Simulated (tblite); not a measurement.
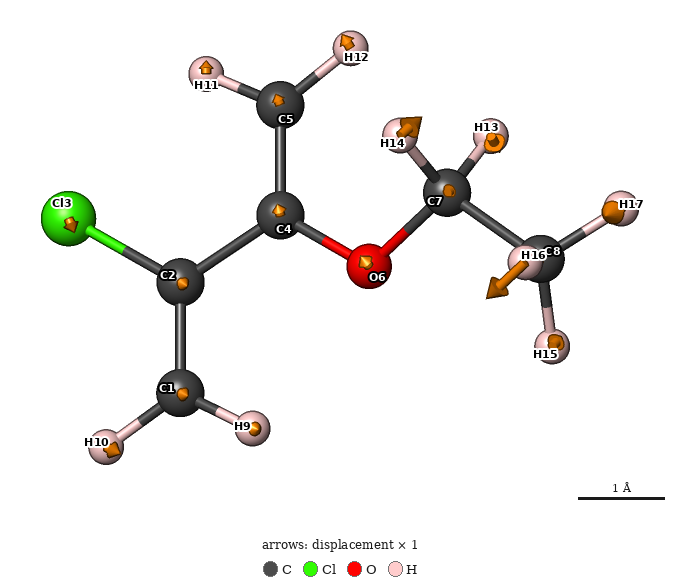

A relaxation of C$_{6}$H$_{9}$ClO. The starting structure is drawn; orange arrows show the displacements, at their true length. The two geometries are superimposed by the best rigid fit.

A ball-and-stick model, seen at a tilt.

Method: tblite 0.8.0, GFN2-xTB geometry optimisation, gas phase. 

### Describe the change and its energy.

After 82 geometry steps the energy has fallen by 0.521 eV. The atom that moves furthest after the best rigid fit is H16 (0.69 Å). By element the largest moves are H 0.69 Å, O 0.19 Å, Cl 0.19 Å, C 0.15 Å. Some distances before and after: C8–H15 1.128 → 1.086 Å, C1–H10 1.109 → 1.075 Å, C8–H17 1.119 → 1.086 Å, C4–O6 1.389 → 1.362 Å. Bond angles that change, for instance: C2–C4–O6 120.7° → 110.6°, C1–C2–C4 116.3° → 124.2°, C2–C4–C5 116.6° → 123.5°. Groups turn about C7–C8 by about 40°.

The GFN2-xTB geometry optimisation behind this (17 atoms in its input) took 0.94 s of wall time on one thread of Arm Neoverse N1, with a peak memory of 0.18 GiB. The host was shared with other jobs.
